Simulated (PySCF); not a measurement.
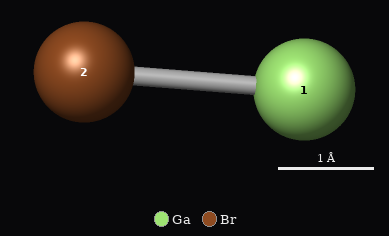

Fig. 1: The starting structure (ball-and-stick view, seen at a tilt; atoms are numbered from 1 in the order of the input). Sticks mark near contacts.

# GaBr (charge +1): geometry relaxation

GaBr, charge +1, multiplicity 2, computed with HF/3-21G, UHF (PySCF 2.14.0).

The atoms were displaced at random from an optimised geometry. The geometry is that of the parent species in another charge or spin state. Figures and captions count atoms from 1; the log counts them from 0 in places.

**Input file (calc.py)**
```python
from pyscf import gto, symm
from pyscf.hessian import thermo
from pyscf.geomopt.geometric_solver import kernel as optimise

mol = gto.M(
    atom='''
Ga      -0.012085       0.018678       0.014067
Br      -0.007429      -0.004652       2.360284
''',
    charge=1,
    spin=1,
    basis='3-21g',
    max_memory=1860,
    verbose=3,
)

hf = mol.UHF()
hf.conv_tol = 1e-10
hf = hf.newton()
converged, mol_eq = optimise(hf, maxsteps=80)
print('converged:', converged)
print(mol_eq.tostring())

hf.reset(mol_eq)
mol = mol_eq
hf.kernel()
e_tot = hf.e_tot
print('E(%s) = %.9f' % ('HF', e_tot))
hess = hf.Hessian().kernel()
modes = thermo.harmonic_analysis(mol, hess)
thermo.dump_normal_mode(mol, modes)
symm.geom.TOLERANCE = 1e-3  # for the symmetry number
th = thermo.thermo(hf, modes['freq_au'], 298.15, 101325)
thermo.dump_thermo(mol, th)
```

Launch command:
```bash
OMP_NUM_THREADS=1 python calc.py
```

**Log**
```
#|     Arguments passed to driver run_optimizer():      |#
customengine              <pyscf.geomopt.geometric_solver.PySCFEngine object>
maxiter                   80
----------------------------------------------------------
Custom engine selected.
Bonds will be generated from interatomic distances less than 1.20 times sum of covalent radii
6 internal coordinates being used (instead of 6 Cartesians)
Internal coordinate system (atoms numbered from 1):
Distance 1-2
Translation-X 1-2
Translation-Y 1-2
Translation-Z 1-2
Rotation-A 1-2
Rotation-B 1-2
Rotation-C 1-2
<class 'geometric.internal.Distance'> : 1
<class 'geometric.internal.TranslationX'> : 1
<class 'geometric.internal.TranslationY'> : 1
<class 'geometric.internal.TranslationZ'> : 1
<class 'geometric.internal.RotationA'> : 1
<class 'geometric.internal.RotationB'> : 1
<class 'geometric.internal.RotationC'> : 1
> ===== Optimization Info: ====
> Job type: Energy minimization
> Maximum number of optimization cycles: 80
> Initial / maximum trust radius (Angstrom): 0.100 / 0.300
> Convergence Criteria:
> Will converge when all 5 criteria are reached:
>  |Delta-E| < 1.00e-06
>  RMS-Grad  < 3.00e-04
>  Max-Grad  < 4.50e-04
>  RMS-Disp  < 1.20e-03
>  Max-Disp  < 1.80e-03
> === End Optimization Info ===

Geometry optimization cycle 1
Cartesian coordinates (Angstrom)
 Atom        New coordinates             dX        dY        dZ
  Ga  -0.012085   0.018678   0.014067    0.000000  0.000000 -0.000000
  Br  -0.007429  -0.004652   2.360284    0.000000  0.000000  0.000000

WARN: Mole.unit (angstrom) is changed to Bohr

WARN: HOMO -0.320179218131482 >= LUMO -0.320179218131482

converged SCF energy = -4473.63363352396  <S^2> = 0.78130111  2S+1 = 2.0310599
--------------- SecondOrderUHF_Scanner gradients ---------------
         x                y                z
0 Ga     0.0000032059    -0.0000160639     0.0016154939
1 Br    -0.0000032059     0.0000160639    -0.0016154939
----------------------------------------------
cycle 1: E = -4473.63363352  dE = -4473.63  norm(grad) = 0.00228477
Step    0 : Gradient = 1.616e-03/1.616e-03 (rms/max) Energy = -4473.6336335240
Hessian Eigenvalues: 5.00000e-02 5.00000e-02 5.00000e-02 ... 5.00000e-02 5.00000e-02 1.30930e-01

Geometry optimization cycle 2
Cartesian coordinates (Angstrom)
 Atom        New coordinates             dX        dY        dZ
  Ga  -0.012091   0.018710   0.010802   -0.000006  0.000032 -0.003265
  Br  -0.007423  -0.004684   2.363549    0.000006 -0.000032  0.003265
converged SCF energy = -4473.63364746764  <S^2> = 0.7823072  2S+1 = 2.0320504
--------------- SecondOrderUHF_Scanner gradients ---------------
         x                y                z
0 Ga     0.0000012960    -0.0000064937     0.0006530481
1 Br    -0.0000012960     0.0000064937    -0.0006530481
----------------------------------------------
cycle 2: E = -4473.63364747  dE = -1.39437e-05  norm(grad) = 0.000923597
Step    1 : Displace = 3.265e-03/3.265e-03 (rms/max) Trust = 1.000e-01 (=) Grad = 6.531e-04/6.531e-04 (rms/max) E (change) = -4473.6336474676 (-1.394e-05) Quality = 1.399
Hessian Eigenvalues: 5.00000e-02 5.00000e-02 5.00000e-02 ... 5.00000e-02 5.00000e-02 7.80030e-02

Geometry optimization cycle 3
Cartesian coordinates (Angstrom)
 Atom        New coordinates             dX        dY        dZ
  Ga  -0.012096   0.018732   0.008587   -0.000004  0.000022 -0.002215
  Br  -0.007418  -0.004706   2.365764    0.000004 -0.000022  0.002215
converged SCF energy = -4473.63365030783  <S^2> = 0.78299974  2S+1 = 2.0327319
--------------- SecondOrderUHF_Scanner gradients ---------------
         x                y                z
0 Ga     0.0000000583    -0.0000002920     0.0000293694
1 Br    -0.0000000583     0.0000002920    -0.0000293694
----------------------------------------------
cycle 3: E = -4473.63365031  dE = -2.84018e-06  norm(grad) = 4.15367e-05
Step    2 : Displace = 2.215e-03/2.215e-03 (rms/max) Trust = 1.414e-01 (+) Grad = 2.937e-05/2.937e-05 (rms/max) E (change) = -4473.6336503078 (-2.840e-06) Quality = 1.039
Hessian Eigenvalues: 5.00000e-02 5.00000e-02 5.00000e-02 ... 5.00000e-02 5.00000e-02 7.44950e-02

Geometry optimization cycle 4
Cartesian coordinates (Angstrom)
 Atom        New coordinates             dX        dY        dZ
  Ga  -0.012096   0.018734   0.008483   -0.000000  0.000001 -0.000104
  Br  -0.007418  -0.004708   2.365868    0.000000 -0.000001  0.000104
converged SCF energy = -4473.63365031373  <S^2> = 0.78303169  2S+1 = 2.0327633
--------------- SecondOrderUHF_Scanner gradients ---------------
         x                y                z
0 Ga     0.0000000011    -0.0000000053     0.0000005307
1 Br    -0.0000000011     0.0000000053    -0.0000005307
----------------------------------------------
cycle 4: E = -4473.63365031  dE = -5.89898e-09  norm(grad) = 7.5062e-07
```

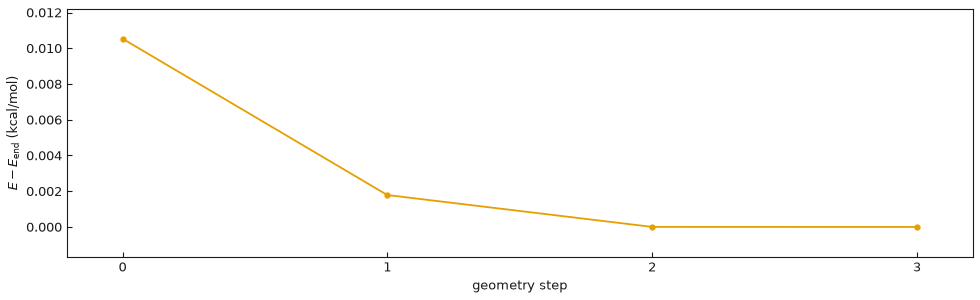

Fig. 2: Progress of the relaxation, step by step (steps are counted from 0). After 3 geometry steps the energy has fallen by 0.01 kcal/mol. Largest force component: 0.083 eV/Å at the start, under 0.0001 eV/Å at the end. The largest moves after the best rigid fit, 0.006 Å, are those of Ga1 and Br2. By element the largest moves are Ga 0.006 Å, Br 0.006 Å. Among the contacts that change: Ga1–Br2 2.346 → 2.358 Å. (Atoms are counted from 1 in the order of the input.)

```
Step    3 : Displace = 1.043e-04/1.043e-04 (rms/max) Trust = 2.000e-01 (+) Grad = 5.308e-07/5.308e-07 (rms/max) E (change) = -4473.6336503137 (-5.899e-09) Quality = 1.019
Hessian Eigenvalues: 5.00000e-02 5.00000e-02 5.00000e-02 ... 5.00000e-02 5.00000e-02 7.44950e-02
Converged! =D

converged: True
Ga         -0.01209608        0.01873353        0.00848288
Br         -0.00741792       -0.00470753        2.36586812

WARN: HOMO -0.321484833044089 >= LUMO -0.321484833044089

converged SCF energy = -4473.63365031373  <S^2> = 0.78303223  2S+1 = 2.0327639
E(HF) = -4473.633650314
Mode                                 0
Irrep
Freq [cm^-1]                      227.5377
Reduced mass [au]                  74.1240
Force const [Dyne/A]                2.2611
Char temp [K]                     327.3761
Normal mode                   x     y     z
       0  Ga                 0.00 -0.00  0.09
       1  Br                -0.00  0.00 -0.08
temperature 298.1500 [K]
pressure 101325.00 [Pa]
Rotational constants [GHz] inf 2.44218 2.44218
Symmetry number 1
Zero-point energy (ZPE) 0.00052 [Eh]   1360.978 [J/mol]
                           tot       elec      trans        rot        vib
Entropy [J/mol/K]       258.423      5.763    171.206     73.512      7.942
Cv [J/mol/K]             28.313      0.000     12.472      8.314      7.527
Cp [J/mol/K]             36.628      0.000     20.786      8.314      7.527
Internal energy [J/mol]                      3718.434   2478.956   2723.155
Internal energy [Eh]   -4473.63025  -4473.63365
Enthalpy [J/mol]                             6197.391   2478.956   2723.155
Enthalpy [Eh]          -4473.62931
Gibbs free energy [J/mol]                  -44847.636 -19438.535    355.119
Gibbs free energy [Eh] -4473.65865
```

**Trajectory as extended XYZ (Å, eV, eV/Å), 4 frames, from step=0 to step=3**
```
2
Properties=species:S:1:pos:R:3:forces:R:3 step=0 energy=-121733.77272
Ga   -0.0121    0.0187    0.0141   -0.0002   0.0008  -0.0831
Br   -0.0074   -0.0047    2.3603    0.0002  -0.0008   0.0831
2
Properties=species:S:1:pos:R:3:forces:R:3 step=1 energy=-121733.77310
Ga   -0.0121    0.0187    0.0108   -0.0001   0.0003  -0.0336
Br   -0.0074   -0.0047    2.3635    0.0001  -0.0003   0.0336
2
Properties=species:S:1:pos:R:3:forces:R:3 step=2 energy=-121733.77318
Ga   -0.0121    0.0187    0.0086    0.0000   0.0000  -0.0015
Br   -0.0074   -0.0047    2.3658    0.0000   0.0000   0.0015
2
Properties=species:S:1:pos:R:3:forces:R:3 step=3 energy=-121733.77318
Ga   -0.0121    0.0187    0.0085    0.0000   0.0000   0.0000
Br   -0.0074   -0.0047    2.3659    0.0000   0.0000   0.0000
```

**Results in brief**

```csv
quantity,value
outcome,converged
total energy,−4473.633650 hartree
basis functions,44
⟨S²⟩,0.783
zero-point energy,0.000518 hartree
"wavenumbers, lowest and highest",228 cm⁻¹
hardware,"1 thread of Arm Neoverse V2, 24 GiB of memory available, shared host"
wall time,9.6 s
peak memory,0.14 GiB
```

Further notes kept with the run: dipole of an ion depends on the origin.
